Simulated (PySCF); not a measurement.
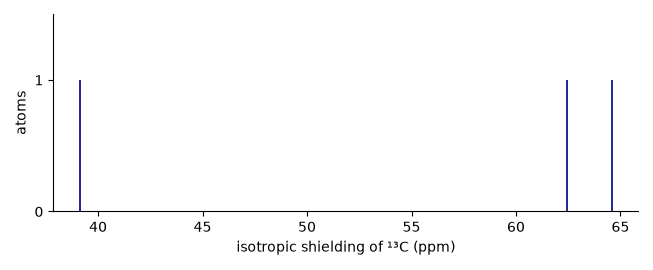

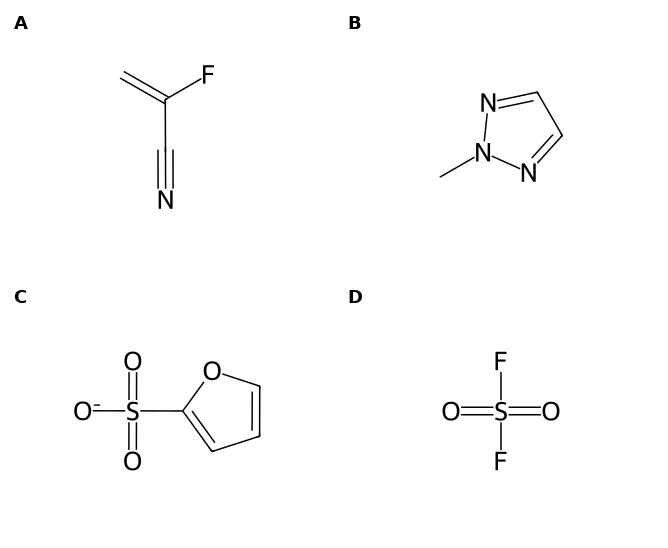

The sticks are computed shieldings of one of the molecules, for one fixed geometry (PBE0-D3(BJ)/def2-SVP) with near-equal lines merged to their mean. Low shielding means a high chemical shift. Method: GIAO PBE0/pcSseg-1 NMR shielding, non-relativistic, IEF-PCM chloroform (PySCF 2.14.0).

Question: Which molecule gives this pattern?

Answer: A, `C=C(F)C#N`. Its 3 C atoms give lines at 39.1, 62.4, 64.6 ppm.

Cost: 4 timed runs behind this (PBE0/pcSseg-1 NMR shielding; inputs of 5 to 12 atoms) needed 3.6 to 21 s of wall time each, on one thread of Arm Neoverse V2. The hosts were shared, so the times are rough.
